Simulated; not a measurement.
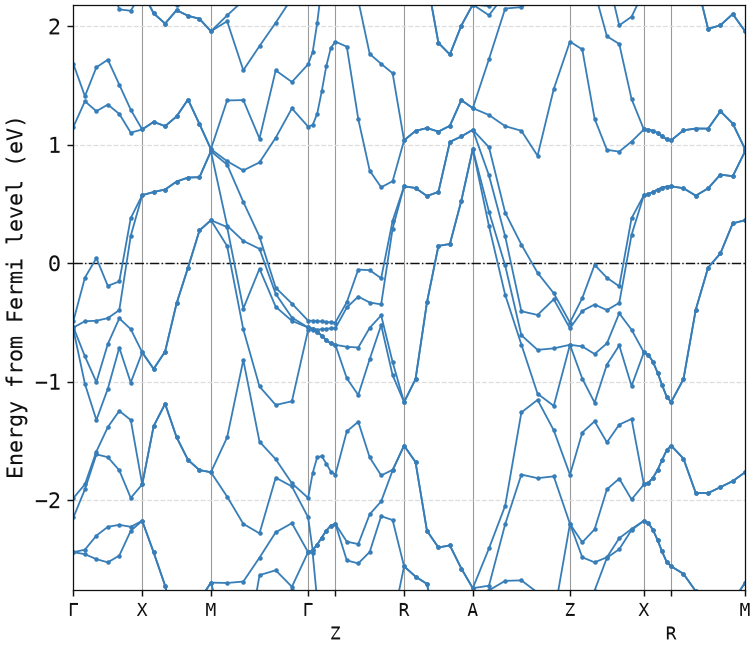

Band structure. Energies are counted from the Fermi level. The path runs straight from each named point to the next. The path has few k points, so lines between them are rough.

What lattice type does the k path imply?

A primitive tetragonal lattice: the path Γ–X–M–Γ–Z–R–A–Z–X–R–M runs through the special points of its Brillouin zone.

System: ReSiBr, space group P4/nmm, 6 atoms in the cell, a structure borrowed from another compound, cell charge −1 e.

```yaml
crystal:
  lattice:
    - [3.46645, 0.00000, 0.00000]
    - [0.00000, 3.46645, 0.00000]
    - [0.00000, 0.00000, 8.74047]
  atoms:
    - { symbol: Re, position: [0.75000, 0.75000, 0.73063] }
    - { symbol: Re, position: [0.25000, 0.25000, 0.26937] }
    - { symbol: Br, position: [0.25000, 0.25000, 0.91460] }
    - { symbol: Br, position: [0.75000, 0.75000, 0.08540] }
    - { symbol: Si, position: [0.75000, 0.75000, 0.41520] }
    - { symbol: Si, position: [0.25000, 0.25000, 0.58480] }
```

DFT with r2SCAN, PAW plane waves, no spin polarisation, 10×10×4 k mesh.

Is there a gap at the Fermi level?

A metal: bands cross the Fermi level along this path.

The structure was built from a prototype or by substitution, so it need not be a known phase. The atoms aren't at rest in this cell (largest force 5.6 eV/Å), so the relaxed material can differ. The cell carries a charge of -1 e on a uniform background. Spin-orbit coupling is left out, which matters for Re.

Run time: the run behind this (6 atoms in its input) took 1.7 min of wall time on one thread (processor not recorded). The program was a development build.
